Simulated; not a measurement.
Ligand exchange: CHClF2 + GeH2(CH3)I → CHF2I + GeH2(CH3)Cl

Gas-phase species: CHClF2 `FC(F)Cl`, singlet; GeH2(CH3)I, singlet; CHF2I (difluoroiodomethane) `FC(F)I`, singlet; GeH2(CH3)Cl, singlet. The partners trade Cl for I: C–Cl and Ge–I bonds give way to C–I and Ge–Cl.

Shapes, held fixed at every level: PBE0-D4/def2-TZVP. Programs: an electronic-structure code. The zero-point and thermal change to 298 K, harmonic and unscaled (PBE0-D4/def2-TZVP), is -1.1 kJ/mol.

```csv
level,kind,ΔH(298 K) (kJ/mol),less CCSD(T)/def2-TZVPP
HF/def2-SVP,Hartree–Fock,+28.5,+16.3
SPW92/def2-TZVPP,LDA,+16.5,+4.3
wB97M-V/def2-TZVPP,range-separated hybrid,+14.5,+2.3
B2PLYP/def2-TZVPP,double hybrid,+11.3,-0.9
CCSD(T)/def2-SVP,coupled cluster or CI,+26.9,+14.7
CCSD/def2-SVP,coupled cluster or CI,+27.8,+15.6
CCSD(T)/def2-TZVPP,coupled cluster or CI,+12.2,0.0
```

The highest level, CCSD(T)/def2-TZVPP, gives ΔH(298 K) = +12.2 kJ/mol; the levels span +11.3 to +28.5. The column of differences is taken from that level and isn't an error. No measured value is set beside it here. For atoms past krypton def2 sets carry core potentials with scalar relativity. Relativity is left out for Ge. Outer-core shells of Ge, I are correlated, in sets that cover them unevenly.

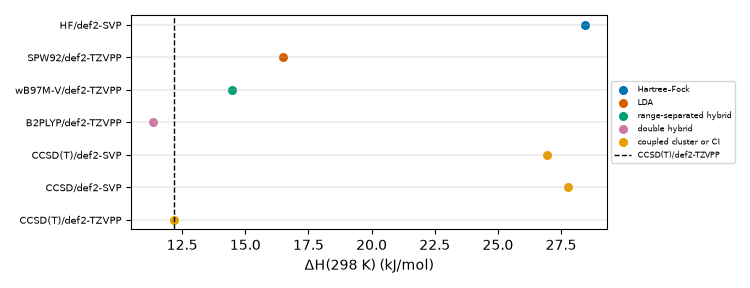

The values of the table, level by level.

Cost: 24 timed runs behind this (inputs of 5 to 8 atoms) took 0.7 s to 1.7 min of wall time each (median 4.8 s), on 2 to 4 threads of Intel Xeon 6975P-C (where recorded). Among them: CCSD(T)/def2-SVP single point (4 runs), 0.95 to 3.8 s each; PBE0-D4/def2-TZVP vibrational analysis (4 runs), 28 s to 1.7 min each. The times give a sense of scale, and aren't a controlled comparison. Some hosts were shared, and the program was a development build.
